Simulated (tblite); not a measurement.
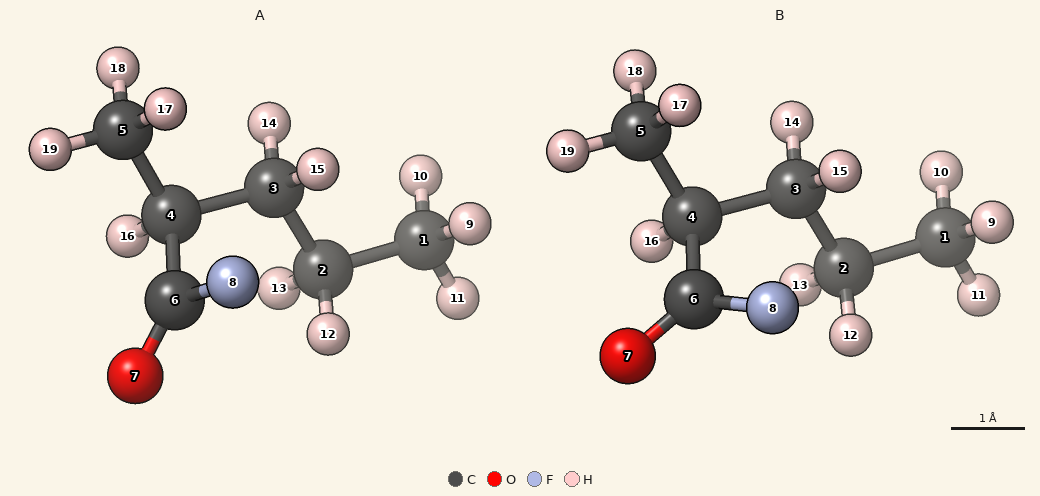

Two geometries of C6H11FO, drawn at one scale. One is the start of a relaxation, the other its converged end. A ball-and-stick model, seen at a tilt.

Theory: GFN2-xTB geometry optimisation, gas phase in tblite 0.8.0. 

Question: Which one is relaxed?

Answer: Structure A is the relaxed one. The energy falls by 14.2 kJ/mol in 57 geometry steps. The atom that moves furthest after the best rigid fit is O7 (0.58 Å). By element the largest moves are O 0.58 Å, F 0.49 Å, H 0.11 Å, C 0.09 Å. Near-neighbour distances that change, for instance: C6–O7 1.217 → 1.180 Å, C4–C6 1.522 → 1.497 Å, C6–F8 1.350 → 1.368 Å, C2–H13 1.077 → 1.092 Å. Bond angles that change, for instance: C4–C6–F8 117.9° → 111.2°, C4–C6–O7 124.5° → 130.1°. Groups turn about C4–C6 by about 30°. Cost: 0.35 s on 1 thread of Arm Neoverse V1 (shared host).
